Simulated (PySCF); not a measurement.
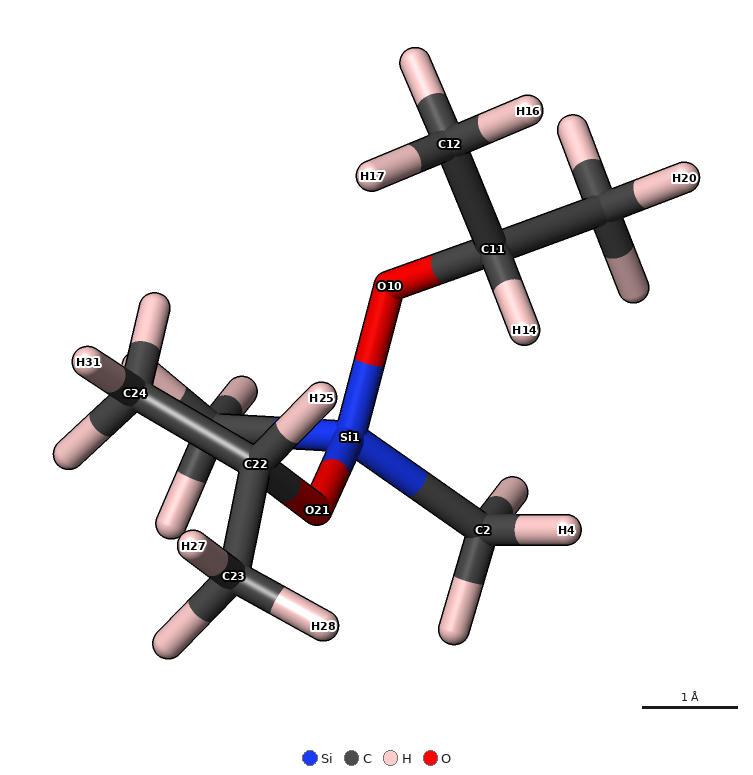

The input geometry (stick view, seen at a tilt; atoms are numbered from 1 in the order of the input). Bond lengths as drawn: C–C 1.52 Å, C–H 1.10 to 1.11 Å, C–O 1.41 to 1.42 Å, C–Si 1.86 Å and O–Si 1.67 Å.

## NMR shielding calculation of C8H20O2Si

System: C8H20O2Si (SiMe2(OiPr)2).
Method: GIAO PBE0/pcSseg-1 NMR shielding, non-relativistic, gas phase (PySCF 2.14.0).

The geometry comes from this level: PBE0-D3(BJ)/def2-SVP. It belongs to a series of runs on one base structure; here: two ligands: Cl to OiPr. Figures and captions count atoms from 1; the log counts them from 0 in places.

**Input file**
```
{"job": {"kind": "nmr", "xc": "PBE0", "basis": "pcSseg-1"}, "charge": 0, "multiplicity": 1}
Si     1.083266    -0.502833     0.382592
C      1.557638    -0.682879     2.176791
H      1.723430    -1.744772     2.416934
H      0.759244    -0.315274     2.839518
H      2.482130    -0.130259     2.404105
C      2.456688    -1.036778    -0.756582
H      2.657226    -2.113310    -0.643703
H      3.382009    -0.488536    -0.520367
H      2.207106    -0.840755    -1.809282
O      0.746954     1.078638    -0.039307
C     -0.212216     1.888338     0.615781
C     -1.029573     2.609826    -0.439755
C      0.491163     2.849761     1.558408
H     -0.897392     1.249499     1.210043
H     -0.368494     3.228482    -1.066106
H     -1.787545     3.261382     0.020785
H     -1.542084     1.889537    -1.094196
H      1.058491     2.301645     2.324958
H      1.198298     3.476544     0.993328
H     -0.229923     3.507043     2.067941
O     -0.293268    -1.430383     0.225656
C     -1.329779    -1.363213    -0.729631
C     -2.220202    -2.572857    -0.521003
C     -0.800264    -1.273627    -2.152063
H     -1.929893    -0.452583    -0.531098
H     -1.656169    -3.496883    -0.722890
H     -3.094527    -2.541880    -1.188430
H     -2.572478    -2.609801     0.519824
H     -0.217553    -0.351200    -2.296659
H     -0.154235    -2.137181    -2.376523
H     -1.629477    -1.266401    -2.875608
```

The first line tells a small driver script what to run in PySCF; the rest is the geometry in Å.

Hardware: 2 CPU threads, shared host.

Launched with:
```bash
OMP_NUM_THREADS=2 python <driver script> task.json out
```

**The program's output**
```
coarse grid: 24888 points
cycle   1  E = -755.9175786479  dE =  9.247e-01  |g| = 1.016e+00  |ddm| = 4.682e+00
cycle   2  E = -755.7337614157  dE =  1.838e-01  |g| = 1.429e+00  |ddm| = 2.214e+00
cycle   3  E = -756.1199731796  dE = -3.862e-01  |g| = 1.704e-01  |ddm| = 1.522e+00
cycle   4  E = -756.1256629231  dE = -5.690e-03  |g| = 3.873e-02  |ddm| = 1.521e-01
cycle   5  E = -756.1260137488  dE = -3.508e-04  |g| = 4.812e-03  |ddm| = 3.286e-02
cycle   6  E = -756.1260181648  dE = -4.416e-06  |g| = 1.239e-03  |ddm| = 5.810e-03
final grid: 231448 points
cycle   7  E = -756.2129221047  dE = -6.394e-05  |g| = 1.543e-02  |ddm| = 3.971e-02
cycle   8  E = -756.2128804034  dE =  4.170e-05  |g| = 2.153e-02  |ddm| = 2.520e-02
cycle   9  E = -756.2129720295  dE = -9.163e-05  |g| = 2.087e-03  |ddm| = 1.541e-02
cycle  10  E = -756.2129729170  dE = -8.875e-07  |g| = 2.239e-04  |ddm| = 2.040e-03
cycle  11  E = -756.2129729256  dE = -8.664e-09  |g| = 9.717e-05  |ddm| = 2.887e-04
cycle  12  E = -756.2129729273  dE = -1.645e-09  |g| = 4.050e-05  |ddm| = 1.132e-04
cycle  13  E = -756.2129729276  dE = -2.801e-10  |g| = 9.808e-06  |ddm| = 3.656e-05
```

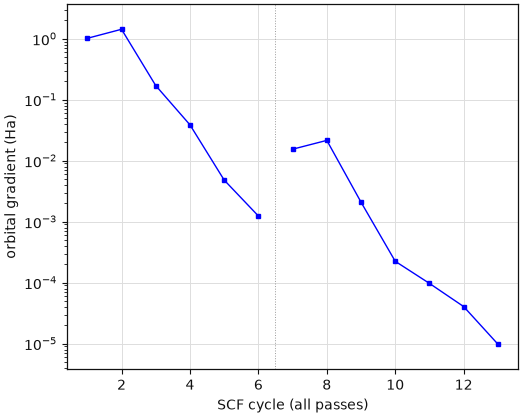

Convergence of the self-consistent field: orbital gradient against the SCF cycle. The dotted line marks the change from a coarse to the final integration grid. The first 6 cycles use a coarse grid, the final grid takes over at cycle 7, and the field converges after 13 cycles in all.

```
converged SCF energy = -756.2129729276

GIAO shielding tensors (ppm)
atom      isotropic    diamagn.    paramagn.     s11        s22        s33       span
  0 Si     351.616     886.054    -534.438    327.757    342.319    384.772     57.015
  1 C      185.857     259.346     -73.489    177.649    186.881    193.040     15.390
  2 H       31.162      31.646      -0.484     26.750     28.836     37.899     11.149
  3 H       31.023      34.633      -3.611     26.963     29.587     36.517      9.554
  4 H       31.521      31.764      -0.242     27.725     28.674     38.165     10.440
  5 C      182.893     259.422     -76.529    177.423    179.518    191.739     14.315
  6 H       31.282      31.760      -0.478     27.533     28.570     37.743     10.209
  7 H       31.227      31.749      -0.522     26.863     28.805     38.013     11.149
  8 H       31.055      34.643      -3.588     26.706     30.128     36.330      9.624
  9 O      236.606     406.033    -169.426    204.735    249.391    255.692     50.957
 10 C      119.485     243.101    -123.616     89.166    112.348    156.941     67.775
 11 C      157.502     249.102     -91.600    138.839    149.634    184.034     45.195
 12 C      157.445     247.796     -90.351    138.752    149.278    184.304     45.551
 13 H       27.340      35.920      -8.580     24.157     28.173     29.689      5.532
 14 H       30.004      31.191      -1.187     27.447     27.786     34.779      7.331
 15 H       30.321      30.318       0.003     26.063     27.741     37.159     11.096
 16 H       29.775      33.404      -3.630     24.626     30.024     34.674     10.048
 17 H       29.976      31.487      -1.510     24.695     30.613     34.621      9.926
 18 H       30.143      30.060       0.084     27.471     27.922     35.037      7.565
 19 H       30.360      29.005       1.355     25.977     27.710     37.392     11.415
 20 O      241.598     404.904    -163.306    216.776    246.371    261.647     44.871
 21 C      116.918     241.627    -124.708     91.126    102.911    156.718     65.592
 22 C      156.886     247.626     -90.740    137.360    148.646    184.653     47.293
 23 C      157.528     253.308     -95.781    142.176    150.317    180.090     37.914
 24 H       27.185      35.342      -8.157     22.731     28.618     30.205      7.474
 25 H       30.115      29.805       0.310     26.975     28.505     34.863      7.888
 26 H       30.420      28.772       1.648     26.260     27.788     37.211     10.951
 27 H       29.724      30.398      -0.673     25.472     28.097     35.605     10.133
 28 H       29.428      35.626      -6.198     25.558     29.940     32.788      7.230
 29 H       30.269      32.781      -2.512     27.037     29.543     34.227      7.190
 30 H       30.309      31.148      -0.839     26.144     27.817     36.966     10.823
```

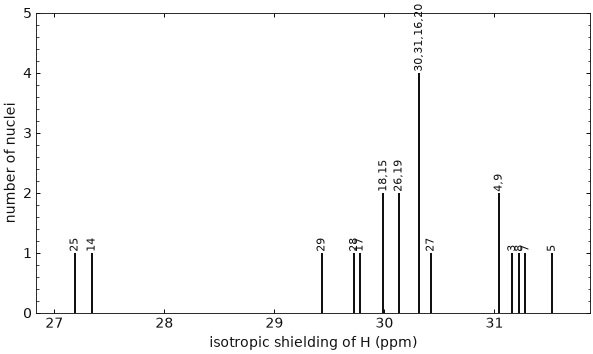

Isotropic shieldings of the hydrogen nuclei in this fixed geometry, labelled by atom number; shielding grows to the right, so chemical shift grows to the left. The least shielded is H25 (27.2 ppm), the most shielded H5 (31.5 ppm).

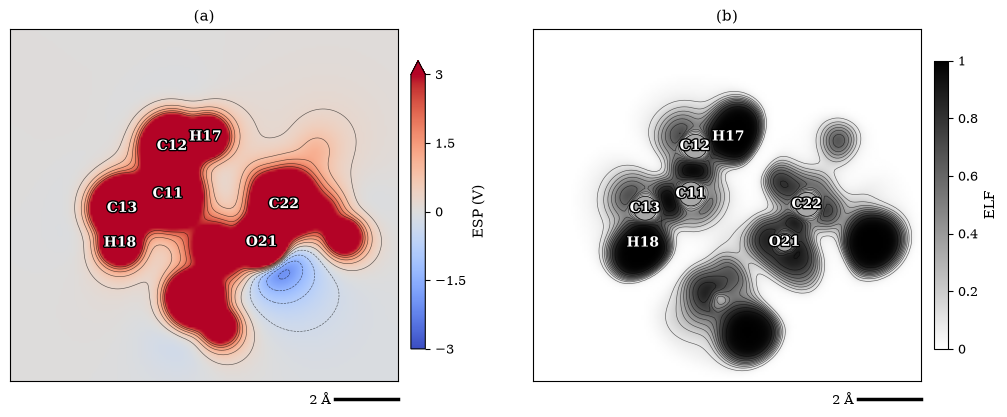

(a) molecular electrostatic potential; (b) electron localisation function on the plane of atoms C12, C11 and C13. Grey discs, where drawn, cover atomic cores.

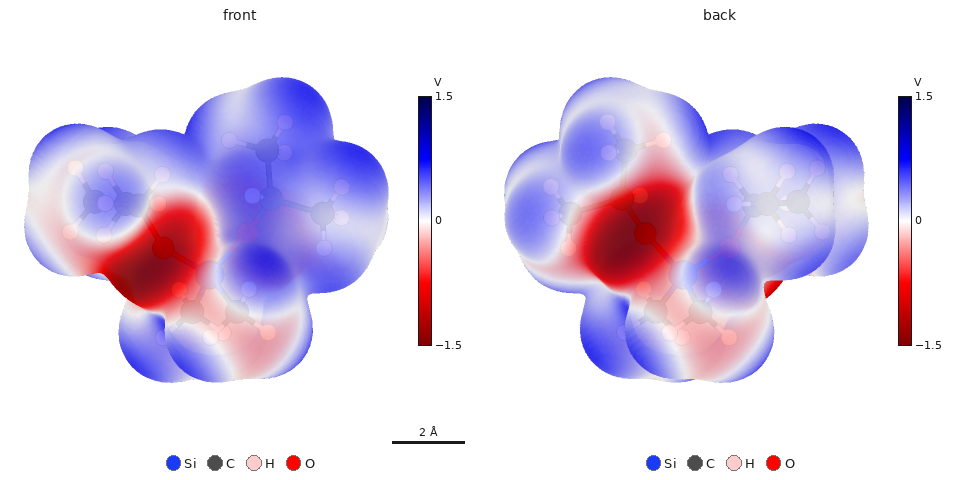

The molecular electrostatic potential painted on the density surface at 0.002 e/bohr³, seen face on and from behind; the colour scale runs from red (negative) to blue (positive). Its dipole moment is 0.70 D.

**Results in brief**

| quantity | value |
| --- | --- |
| outcome | converged |
| total energy | −756.212973 hartree |
| HOMO | −7.59 eV |
| LUMO | 1.12 eV |
| dipole moment | 0.70 D |
| isotropic shielding, Si | 351.6 ppm |
| isotropic shielding, C | 116.9 to 185.9 ppm |
| isotropic shielding, H | 27.2 to 31.5 ppm |
| isotropic shielding, O | 236.6 to 241.6 ppm |
| wall time | 62 s (CPU time 2.5 min) |
| peak memory | 2.2 GiB |

Hardware: 2 threads of AMD EPYC 7R43. The machine was shared with other jobs.
